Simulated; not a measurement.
## Ligand exchange: GeH3(CH3) + C2H4FI → GeH2(CH3)I + C2H5F

Species: GeH3(CH3) (methyl germane), singlet; C2H4FI `FCCI`, singlet; GeH2(CH3)I, singlet; C2H5F `CCF`, singlet. The partners trade H for I: Ge–H and C–I bonds give way to Ge–I and C–H.

Shapes, held fixed at every level: PBE0-D4/def2-TZVP. Flexible molecules stand in one conformer, not always the lowest. Programs: an electronic-structure code. The zero-point and thermal change to 298 K, harmonic and unscaled (PBE0-D4/def2-TZVP), is +8.2 kJ/mol.

| level | kind | ΔH(298 K) (kJ/mol) | less CCSD(T)/def2-TZVPP |
| --- | --- | --- | --- |
| HF/def2-TZVPP | Hartree–Fock | -144.2 | -20.7 |
| SPW92/def2-TZVPP | LDA | -122.9 | +0.6 |
| r2SCAN-D4/def2-TZVPP | meta-GGA | -131.8 | -8.3 |
| B3LYP-D4/def2-TZVPP | global hybrid | -130.1 | -6.6 |
| PBE0-D4/def2-TZVPP | global hybrid | -133.1 | -9.6 |
| MP2/def2-SVP | perturbation theory | -136.0 | -12.5 |
| MP2/def2-TZVPP | perturbation theory | -128.6 | -5.1 |
| CCSD(T)/def2-TZVPP | coupled cluster or CI | -123.5 | 0.0 |

The highest level, CCSD(T)/def2-TZVPP, gives ΔH(298 K) = -123.5 kJ/mol; the levels span -144.2 to -122.9. The column of differences is taken from that level and isn't an error. No measured value is set beside it here. For atoms past krypton def2 sets carry core potentials with scalar relativity. Relativity is left out for Ge unless named. Correlated rows may include outer-core shells of Ge, I, which these sets cover unevenly.

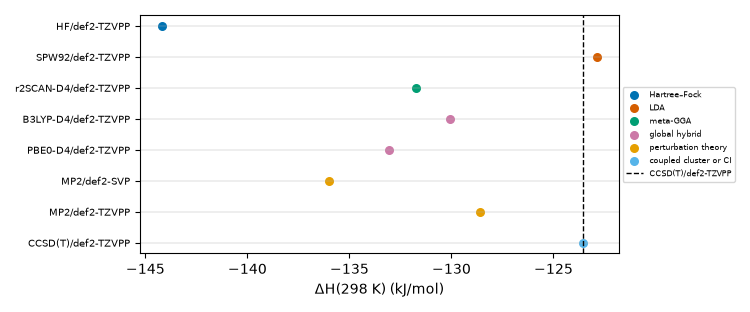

The values of the table, level by level.

Time and hardware: 28 timed runs behind this (inputs of 8 atoms) took 0.8 s to 2.1 min of wall time each (median 3.4 s), on 2 to 4 threads of Intel Xeon 6975P-C (where recorded). For example: PBE0-D4/def2-TZVPP single point (4 runs), 1.2 to 3.7 s each; PBE0-D4/def2-TZVP vibrational analysis (4 runs), 30 s to 2.1 min each. This isn't a like-for-like benchmark. Some hosts were shared, and the program was a development build.
